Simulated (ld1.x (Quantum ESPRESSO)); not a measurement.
# Pseudopotential generation for Cu: ultrasoft, PBE

Task: generate the file, and judge it by its errors in other configurations, its logarithmic derivatives, its ghosts and its cutoff.

The numbers are computed with ld1.x (Quantum ESPRESSO) 7.5 (PBE, scalar-relativistic, spin-unpolarised reference atom).

## 1. The design

The settings as typed:

```
element                 : copper (Cu, Z = 29)
type                    : ultrasoft
frozen core             : [Ne]
valence charge          : 19
reference configuration : 3s2 3p6 3d10 4s1 4p0
partial waves           : 3s (bound): rcut 1.05, rcutus 1.35 bohr; 4s (bound): rcut 1.05, rcutus 1.35 bohr; 3p (bound): rcut 1.10, rcutus 1.35 bohr; 4p (bound, empty): rcut 1.10, rcutus 1.35 bohr; 3d (bound): rcut 0.70, rcutus 0.90 bohr; 3d channel at 2.55 Ry: rcut 0.70, rcutus 0.90 bohr
local potential         : all-electron potential smoothed inside 1.15 bohr (lloc = -2)
core correction         : Bessel-smoothed model core, default radius (core density twice the valence density)
augmentation charge     : built from norm-conserving waves at rcut, not smoothed further
```

An earlier all-electron run gives the scale for the radii.

All-electron outer shells of the reference configuration (PBE, scalar-relativistic, ld1.x):

```json
{"shell": "2s", "level (eV)": "-1062.47", "outermost node (bohr)": "0.07", "outermost maximum (bohr)": "0.20"}
{"shell": "2p", "level (eV)": "-916.98", "outermost node (bohr)": "–", "outermost maximum (bohr)": "0.16"}
{"shell": "3s", "level (eV)": "-114.70", "outermost node (bohr)": "0.29", "outermost maximum (bohr)": "0.61"}
{"shell": "3p", "level (eV)": "-72.14", "outermost node (bohr)": "0.26", "outermost maximum (bohr)": "0.62"}
{"shell": "3d", "level (eV)": "-5.04", "outermost node (bohr)": "–", "outermost maximum (bohr)": "0.60"}
{"shell": "4s", "level (eV)": "-4.61", "outermost node (bohr)": "0.89", "outermost maximum (bohr)": "2.27"}
{"shell": "4p", "level (eV)": "-0.70", "outermost node (bohr)": "0.97", "outermost maximum (bohr)": "3.65"}
```

## 2. Generation

Cu.in

```
 &input
   title='Cu', zed=29., rel=1, dft='PBE', iswitch=3,
   config='[Ar] 3d10 4s1 4p0',
   nld=3, rlderiv=1.50, eminld=-10.0, emaxld=5.0, deld=0.04
 /
 &inputp
   pseudotype=3, tm=.true., lloc=-2, rcloc=1.15,
   nlcc=.true., new_core_ps=.true.,
   file_pseudopw='Cu.UPF', file_wfcaegen='ae.wfc', file_wfcncgen='nc.wfc', file_beta='beta', file_chi='chi', file_wfcusgen='us.wfc'
 /
6
3S  1  0   2.00   0.00  1.05  1.35  0.0
4S  2  0   1.00   0.00  1.05  1.35  0.0
3P  2  1   6.00   0.00  1.10  1.35  0.0
4P  3  1   0.00   0.00  1.10  1.35  0.0
3D  3  2  10.00   0.00  0.70  0.90  0.0
3D  3  2   0.00   2.55  0.70  0.90  0.0
 &test
   configts(1)='3s2 3p6 3d10 4s1 4p0'
 /
```

The run is started by

```bash
$ ld1.x < Cu.in > Cu.out
```

Output in Cu.out (without the banner and most projector matrices):

```text
     Program LD1 v.7.5
     --------------------------- All-electron run ----------------------------

     Cu
     scalar relativistic calculation

     atomic number is 29.00
     dft =PBE   lsd =0 sic =0 latt =0  beta=0.20 tr2=1.0E-14
     Exchange-correlation= PBE
                           (   1   4   3   4   0   0   0)
     mesh =1199 r(mesh) = 100.25372 a.u. xmin = -7.00 dx = 0.01250
     1 Ry =  13.60569312 eV, c = 137.03599908

     n l     nl                  e(Ry)          e(Ha)          e(eV)
     1 0     1S 1( 2.00)      -650.5489      -325.2745     -8851.1694
     2 0     2S 1( 2.00)       -78.0904       -39.0452     -1062.4738
     2 1     2P 1( 6.00)       -67.3965       -33.6983      -916.9763
     3 0     3S 1( 2.00)        -8.4305        -4.2153      -114.7030
     3 1     3P 1( 6.00)        -5.3024        -2.6512       -72.1430
     3 2     3D 1(10.00)        -0.3703        -0.1851        -5.0378
     4 0     4S 1( 1.00)        -0.3388        -0.1694        -4.6093
     4 1     4P 1( 0.00)        -0.0512        -0.0256        -0.6967

     final scf error:  5.2E-15 reached in  32 iterations

     Etot =   -3309.701531 Ry,   -1654.850765 Ha,  -45030.783357 eV

     Ekin =    3358.932341 Ry,    1679.466170 Ha,   45700.602648 eV
     Encl =   -7969.314771 Ry,   -3984.657386 Ha, -108428.051175 eV
     Eh   =    1435.751702 Ry,     717.875851 Ha,   19534.397054 eV
     Exc  =    -135.070802 Ry,     -67.535401 Ha,   -1837.731883 eV

     normalization and overlap integrals

     s(1S/1S) =  1.000000  <r> =   0.0521  <r2> =    0.0037  r(max) =   0.0341
     s(2S/2S) =  1.000000  <r> =   0.2352  <r2> =    0.0653  r(max) =   0.1960
     s(2P/2P) =  1.000000  <r> =   0.2064  <r2> =    0.0523  r(max) =   0.1585
     s(3S/3S) =  1.000000  <r> =   0.7119  <r2> =    0.5863  r(max) =   0.6112
     s(3P/3P) =  1.000000  <r> =   0.7494  <r2> =    0.6650  r(max) =   0.6189
     s(3D/3D) =  1.000000  <r> =   1.0474  <r2> =    1.5756  r(max) =   0.6036
     s(4S/4S) =  1.000000  <r> =   2.9362  <r2> =   10.2155  r(max) =   2.2710
     s(4P/4P) =  1.000000  <r> =   5.1791  <r2> =   33.4210  r(max) =   3.6517

     ------------------------ End of All-electron run ------------------------

     --------------------- Generating US pseudopotential ---------------------

      Generating local potential from pseudized AE potential:
      Matching radius rcloc =   1.1500
      Enforcing V''(0)=0 (lloc=-2)

      Local pseudo, rcloc= 1.142 Estimated cut-off energy=    24.62 Ry

      Computing core charge for nlcc:

       r > 0.33 : true rho core
      Core charge pseudized with two Bessel functions
      Integrated core pseudo-charge :   7.53

      Wfc   3S  rcut= 1.059  Using Troullier-Martins method
      Wfc-us  3S rcutus= 1.360  Estimated cut-off energy=    30.16 Ry

      Wfc   4S  rcut= 1.059  Using Troullier-Martins method
      Wfc-us  4S rcutus= 1.360  Estimated cut-off energy=    62.20 Ry

      Wfc   3P  rcut= 1.114  Using Troullier-Martins method
      Wfc-us  3P rcutus= 1.360  Estimated cut-off energy=    46.11 Ry

      Wfc   4P  rcut= 1.114  Using Troullier-Martins method
      Wfc-us  4P rcutus= 1.360  Estimated cut-off energy=    87.05 Ry

      Wfc   3D  rcut= 0.693  Using Troullier-Martins method
      Wfc-us  3D rcutus= 0.889  Estimated cut-off energy=   143.42 Ry

      Wfc   3D  rcut= 0.693  Using Troullier-Martins method
      Wfc-us  3D rcutus= 0.889  Estimated cut-off energy=   158.25 Ry

     ------------------- End of pseudopotential generation -------------------

     [... the all-electron block is printed once more ...]


     Computing logarithmic derivative in   1.49402
     Computing logarithmic derivative in   1.49402
     Computing the partial wave expansion
     R is outside the sphere for l=    0 j= 0.00
     R is outside the sphere for l=    0 j= 0.00
     R is outside the sphere for l=    1 j= 0.00
     R is outside the sphere for l=    1 j= 0.00
     R is outside the sphere for l=    2 j= 0.00
     R is outside the sphere for l=    2 j= 0.00

     ---------------------- Testing the pseudopotential ----------------------

     Cu
     scalar relativistic calculation

     atomic number is 29.00   valence charge is 19.00
     dft =PBE   lsd =0 sic =0 latt =0  beta=0.20 tr2=1.0E-14
     mesh =1199 r(mesh) = 100.25372 xmin = -7.00 dx = 0.01250

     n l     nl             e AE (Ry)        e PS (Ry)    De AE-PS (Ry)
     1 0     3S   1( 2.00)       -8.43051       -8.50636        0.07584  !
     2 1     3P   1( 6.00)       -5.30241       -5.37602        0.07360  !
     3 2     3D   1(10.00)       -0.37027       -0.44220        0.07193  !
     2 0     4S   1( 1.00)       -0.33878       -0.26408       -0.07470  !
     3 1     4P   1( 0.00)       -0.05121       -0.05496        0.00375

     eps = 4.3E-15  iter = 16

     Etot =   -3309.701531 Ry,   -1654.850765 Ha,  -45030.783357 eV
     Etotps =  -440.558330 Ry,    -220.279165 Ha,   -5994.101445 eV

     Ekin =     142.863561 Ry,      71.431780 Ha,    1943.757766 eV
     Encl =    -800.659337 Ry,    -400.329668 Ha,  -10893.525231 eV
     Ehrt =     351.917547 Ry,     175.958773 Ha,    4788.082144 eV
     Ecxc =     -86.597700 Ry,     -43.298850 Ha,   -1178.221737 eV
     (Ecc =     -45.154054 Ry,     -22.577027 Ha,    -614.352204 eV)
     Epseu=     -48.082401 Ry,     -24.041200 Ha,    -654.194386 eV

     ---------------------- End of pseudopotential test ----------------------
```

Run time: 3 s. Hardware: 1 thread, shared host. (Generation and the later configuration tests together.)

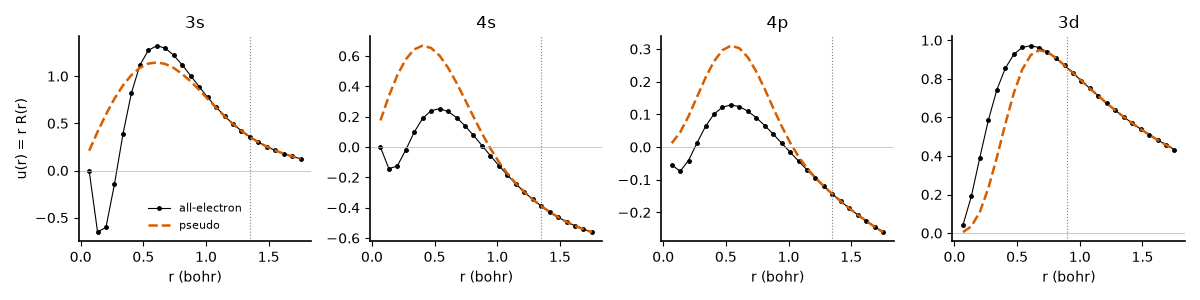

Bound waves of the atom and their pseudo partners (3s, 4s, 4p, 3d), with the matching radii dotted. The curves join 26 sampled radii, too few to resolve the innermost nodes.

## 3. Testing the new file in other configurations

Cu.test.in

```
 &input
   title='Cu', zed=29., rel=1, dft='PBE', iswitch=2,
   config='[Ar] 3d10 4s1 4p0'
 /
 &test
   file_pseudo='Cu.UPF', nconf=8,
   configts(1)='3s2 3p6 3d10 4s1 4p0',
   configts(2)='3s2 3p6 3d10 4s0 4p0',
   configts(3)='3s2 3p6 3d9 4s0 4p0',
   configts(4)='3s2 3p6 3d8 4s0 4p0',
   configts(5)='3s2 3p6 3d10 4s0.5 4p0',
   configts(6)='3s1 3p6 3d10 4s1 4p0',
   configts(7)='3s2 3p6 3d10 4s0 4p1',
   configts(8)='3s2 3p6 3d9 4s2 4p0'
 /
```

The run is started by

```bash
$ ld1.x < Cu.test.in > Cu.test.out
```

Cu.test.out, the pseudopotential blocks, each with the warnings that came before it:

```text
     ---------------------- Testing the pseudopotential ----------------------

     Cu
     scalar relativistic calculation

     atomic number is 29.00   valence charge is 19.00
     dft =PBE   lsd =0 sic =0 latt =0  beta=0.20 tr2=1.0E-14
     mesh =1199 r(mesh) = 100.25372 xmin = -7.00 dx = 0.01250

     n l     nl             e AE (Ry)        e PS (Ry)    De AE-PS (Ry)
     1 0     3S   1( 2.00)       -8.43051       -8.50636        0.07584  !
     2 1     3P   1( 6.00)       -5.30241       -5.37602        0.07360  !
     3 2     3D   1(10.00)       -0.37027       -0.44220        0.07193  !
     2 0     4S   1( 1.00)       -0.33878       -0.26408       -0.07470  !
     3 1     4P   1( 0.00)       -0.05121       -0.05496        0.00375

     eps = 4.5E-15  iter = 16

     Etot =   -3309.701531 Ry,   -1654.850765 Ha,  -45030.783357 eV
     Etotps =  -440.558330 Ry,    -220.279165 Ha,   -5994.101445 eV

     Ekin =     142.863561 Ry,      71.431780 Ha,    1943.757765 eV
     Encl =    -800.659337 Ry,    -400.329668 Ha,  -10893.525231 eV
     Ehrt =     351.917547 Ry,     175.958773 Ha,    4788.082144 eV
     Ecxc =     -86.597700 Ry,     -43.298850 Ha,   -1178.221737 eV
     (Ecc =     -45.154054 Ry,     -22.577027 Ha,    -614.352204 eV)
     Epseu=     -48.082401 Ry,     -24.041200 Ha,    -654.194386 eV

     ---------------------- End of pseudopotential test ----------------------

     ---------------------- Testing the pseudopotential ----------------------

     Cu
     [...]
     n l     nl             e AE (Ry)        e PS (Ry)    De AE-PS (Ry)
     1 0     3S   1( 2.00)       -9.06400       -9.06355       -0.00045
     2 1     3P   1( 6.00)       -5.93825       -5.93598       -0.00227
     3 2     3D   1(10.00)       -1.00387       -1.00318       -0.00069
     2 0     4S   1( 0.00)       -0.87409       -0.71418       -0.15991  !
     3 1     4P   1( 0.00)       -0.48142       -0.41962       -0.06180  !

     eps = 2.9E-15  iter = 13

     Etot =   -3309.102669 Ry,   -1654.551334 Ha,  -45022.635421 eV
     Etotps =  -440.075212 Ry,    -220.037606 Ha,   -5987.528285 eV
     dEtot_ae =       0.598862 Ry
     dEtot_ps =       0.483118 Ry,   Delta E=       0.115744 Ry

     [...]
     ---------------------- End of pseudopotential test ----------------------

     ---------------------- Testing the pseudopotential ----------------------

     Cu
     [...]
     n l     nl             e AE (Ry)        e PS (Ry)    De AE-PS (Ry)
     1 0     3S   1( 2.00)      -10.31083      -10.31806        0.00723  !
     2 1     3P   1( 6.00)       -7.17487       -7.17878        0.00391
     3 2     3D   1( 9.00)       -2.17762       -2.18137        0.00375
     2 0     4S   1( 0.00)       -1.64243       -1.38931       -0.25312  !
     3 1     4P   1( 0.00)       -1.12816       -0.99248       -0.13568  !

     eps = 1.6E-15  iter = 10

     Etot =   -3307.534761 Ry,   -1653.767381 Ha,  -45001.302955 eV
     Etotps =  -438.506436 Ry,    -219.253218 Ha,   -5966.184003 eV
     dEtot_ae =       2.166770 Ry
     dEtot_ps =       2.051894 Ry,   Delta E=       0.114875 Ry

     [...]
     ---------------------- End of pseudopotential test ----------------------

     Warning: n=3, l=1 expected 1 nodes, found 2
     Warning: n=3, l=2 expected 0 nodes, found 1
     ---------------------- Testing the pseudopotential ----------------------

     Cu
     [...]
     n l     nl             e AE (Ry)        e PS (Ry)    De AE-PS (Ry)
     1 0     3S   1( 2.00)      -11.81043      -11.84174        0.03131  !
     2 1     3P   1( 6.00)       -8.65850       -8.68147        0.02297  !
     3 2     3D   1( 8.00)       -3.59499       -3.61668        0.02169  !
     2 0     4S   1( 0.00)       -2.53770       -2.16636       -0.37134  !
     3 1     4P   1( 0.00)       -1.91536       -1.83311       -0.08225  !

     eps = 8.6E-15  iter = 11

     Etot =   -3304.666857 Ry,   -1652.333428 Ha,  -44962.283127 eV
     Etotps =  -435.627086 Ry,    -217.813543 Ha,   -5927.008453 eV
     dEtot_ae =       5.034674 Ry
     dEtot_ps =       4.931244 Ry,   Delta E=       0.103430 Ry

     [...]
     ---------------------- End of pseudopotential test ----------------------

     ---------------------- Testing the pseudopotential ----------------------

     Cu
     [...]
     n l     nl             e AE (Ry)        e PS (Ry)    De AE-PS (Ry)
     1 0     3S   1( 2.00)       -8.73050       -8.77048        0.03998  !
     2 1     3P   1( 6.00)       -5.60357       -5.64138        0.03781  !
     3 2     3D   1(10.00)       -0.67108       -0.70840        0.03731  !
     2 0     4S   1( 0.50)       -0.59517       -0.47989       -0.11527  !
     3 1     4P   1( 0.00)       -0.25132       -0.22725       -0.02407  !

     eps = 5.9E-15  iter = 15

     Etot =   -3309.469123 Ry,   -1654.734561 Ha,  -45027.621283 eV
     Etotps =  -440.373268 Ry,    -220.186634 Ha,   -5991.583540 eV
     dEtot_ae =       0.232408 Ry
     dEtot_ps =       0.185063 Ry,   Delta E=       0.047346 Ry

     [...]
     ---------------------- End of pseudopotential test ----------------------

     ---------------------- Testing the pseudopotential ----------------------

     Cu
     [...]
     n l     nl             e AE (Ry)        e PS (Ry)    De AE-PS (Ry)
     1 0     3S   1( 1.00)       -9.60294       -9.71734        0.11440  !
     2 1     3P   1( 6.00)       -6.46440       -6.56848        0.10409  !
     3 2     3D   1(10.00)       -1.45712       -1.56224        0.10512  !
     2 0     4S   1( 1.00)       -1.00538       -0.84951       -0.15587  !
     3 1     4P   1( 0.00)       -0.56686       -0.51874       -0.04812  !

     eps = 3.6E-15  iter = 17

     Etot =   -3300.717584 Ry,   -1650.358792 Ha,  -44908.550534 eV
     Etotps =  -431.478030 Ry,    -215.739015 Ha,   -5870.557663 eV
     dEtot_ae =       8.983947 Ry
     dEtot_ps =       9.080301 Ry,   Delta E=      -0.096354 Ry

     [...]
     ---------------------- End of pseudopotential test ----------------------

     ---------------------- Testing the pseudopotential ----------------------

     Cu
     [...]
     n l     nl             e AE (Ry)        e PS (Ry)    De AE-PS (Ry)
     1 0     3S   1( 2.00)       -8.58689       -8.63608        0.04919  !
     2 1     3P   1( 6.00)       -5.46003       -5.50742        0.04739  !
     3 2     3D   1(10.00)       -0.52571       -0.57369        0.04798  !
     2 0     4S   1( 0.00)       -0.44612       -0.34691       -0.09921  !
     3 1     4P   1( 1.00)       -0.12603       -0.11779       -0.00824  !

     eps = 5.1E-15  iter = 23

     Etot =   -3309.397502 Ry,   -1654.698751 Ha,  -45026.646836 eV
     Etotps =  -440.338946 Ry,    -220.169473 Ha,   -5991.116567 eV
     dEtot_ae =       0.304029 Ry
     dEtot_ps =       0.219385 Ry,   Delta E=       0.084644 Ry

     [...]
     ---------------------- End of pseudopotential test ----------------------

     ---------------------- Testing the pseudopotential ----------------------

     Cu
     [...]
     n l     nl             e AE (Ry)        e PS (Ry)    De AE-PS (Ry)
     1 0     3S   1( 2.00)       -8.81962       -9.01070        0.19108  !
     2 1     3P   1( 6.00)       -5.68196       -5.86786        0.18591  !
     3 2     3D   1( 9.00)       -0.69958       -0.87623        0.17665  !
     2 0     4S   1( 2.00)       -0.42717       -0.35949       -0.06768  !
     3 1     4P   1( 0.00)       -0.08609       -0.09888        0.01279  !

     eps = 4.3E-15  iter = 22

     Etot =   -3309.556741 Ry,   -1654.778371 Ha,  -45028.813395 eV
     Etotps =  -440.221754 Ry,    -220.110877 Ha,   -5989.522090 eV
     dEtot_ae =       0.144790 Ry
     dEtot_ps =       0.336576 Ry,   Delta E=      -0.191787 Ry

     [...]
     ---------------------- End of pseudopotential test ----------------------
```

Excitation and ionisation energies from 3s2 3p6 3d10 4s1 4p0, with the error of the potential. A star marks tests that logged a warning.

```csv
valence configuration,charge,ΔE all-electron (eV),error AE − PS (meV)
3s2 3p6 3d10 4s0 4p0,+1,8.148,+1575
3s2 3p6 3d9 4s0 4p0,+2,29.480,+1563
3s2 3p6 3d8 4s0 4p0 *,+3,68.500,+1407
3s2 3p6 3d10 4s0.5 4p0,+0.5,3.162,+644
3s1 3p6 3d10 4s1 4p0,+1,122.233,-1311
3s2 3p6 3d10 4s0 4p1,0,4.137,+1152
3s2 3p6 3d9 4s2 4p0,0,1.970,-2609
```

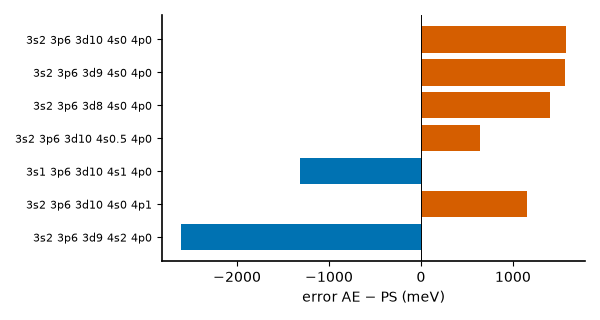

Error of the potential in each test configuration.

## 4. Logarithmic derivatives

Taken from the files of the generation run. The phase is arctan(r·u′/u) with u = r·R, unwrapped, with energies in Ry. A pole is an energy at which the radial function vanishes at the test radius. The pseudo phase is shifted by a multiple of π to meet the all-electron one at the reference energy. Levels narrower than the energy grid can be missing from the poles. n/a: a narrow level or a reset projector energy made the automatic matching unsafe. The last column is the largest difference on the grid between −1 and +1 Ry.

| channel | radius (bohr) | reference (Ry) | poles AE | poles PS | window around the reference with phases within 0.05 rad (Ry) | largest difference near zero (rad) |
| --- | --- | --- | --- | --- | --- | --- |
| s | 1.49 | -0.34 | -8.09 | -8.14 | not even at the reference energy | 0.405 |
| p | 1.49 | -0.05 | -4.79 | -4.80 | n/a | n/a |
| d | 1.49 | -0.37 | 0.65 | 0.58 | not even at the reference energy | 0.184 |

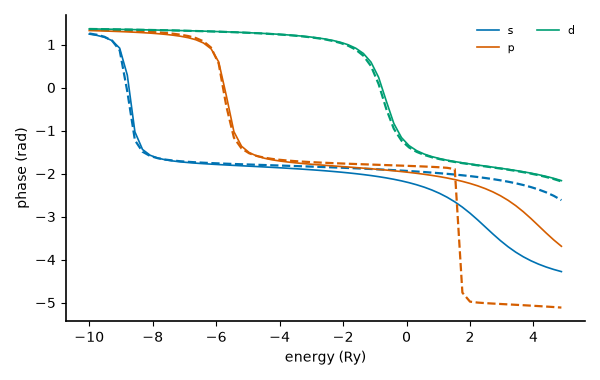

All-electron (solid) and pseudo (dashed) phases against energy.

## 5. Plane-wave convergence, by spherical Bessel functions

A separate test, outside the generator: the pseudo-atom's Hamiltonian at the reference potential is diagonalised in spherical Bessel functions j_l(qr) that vanish at 20 bohr, with q² up to the cutoff.

Even at 400 Ry an occupied level stays 2240 mRy from its reference, so no cutoffs are read; the levels have long settled, so the basis size isn't the cause: the level found isn't the valence state, or the test fails for this file. The ghost test is not conclusive.

## 6. What came out

| quantity | value |
| --- | --- |
| cutoffs | not determined |
| bound ghosts | not determined |
| largest miss of a reference level | 1032 meV (3s) |
| largest test error (AE − PS) | -2609 meV, for 3s2 3p6 3d9 4s2 4p0 |
| largest phase difference near zero energy, channels read | 0.405 rad |
| lowest eigenvalue of the overlap (Bessel basis) | 0.061 (s) |

**Reading.** Already in the reference configuration the 3s level is off by 1032 meV. The worst unpolarised test, 3s2 3p6 3d9 4s2 4p0, is off by 2609 meV on 2.0 eV; by total energies transferability rates as poor. Even at 400 Ry an occupied level stays 2240 mRy from its reference, so no cutoffs are read; the levels have long settled, so the basis size isn't the cause: the level found isn't the valence state, or the test fails for this file. Ghosts could not be judged. Near zero energy the largest phase difference among the channels read is 0.41 rad, in the s channel.
